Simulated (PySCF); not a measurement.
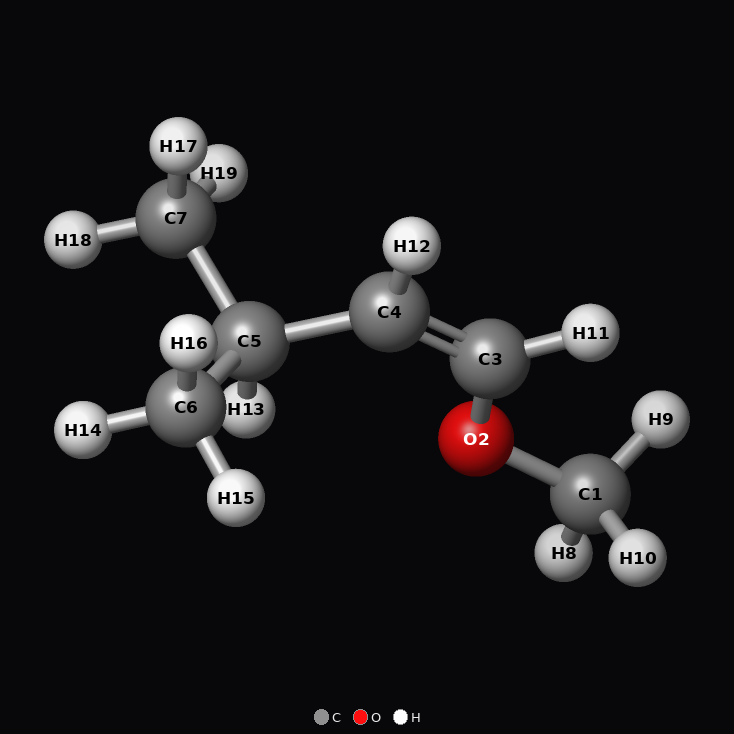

The geometry was computed by an optimisation with PBE0-D3(BJ)/def2-SVP. No frequency run is at hand to confirm it as a minimum. Level of theory: delta-SCF UKS SCAN, pcX-2 on the ionised atom, pcseg-1 elsewhere, spin-free X2C (PySCF 2.14.0).

Give the core-electron binding energies (to vacuum) of C1 1s, O2 1s, C3 1s, C4 1s, C5 1s, C6 1s.

```
atom  level  binding energy (eV)
  C1     1s                292.4
  O2     1s                538.7
  C3     1s                291.4
  C4     1s                289.5
  C5     1s                290.3
  C6     1s                290.1
```

Timing: the PySCF run behind this (19 atoms in its input) needed 74 s (wall time) on one thread (processor not recorded).
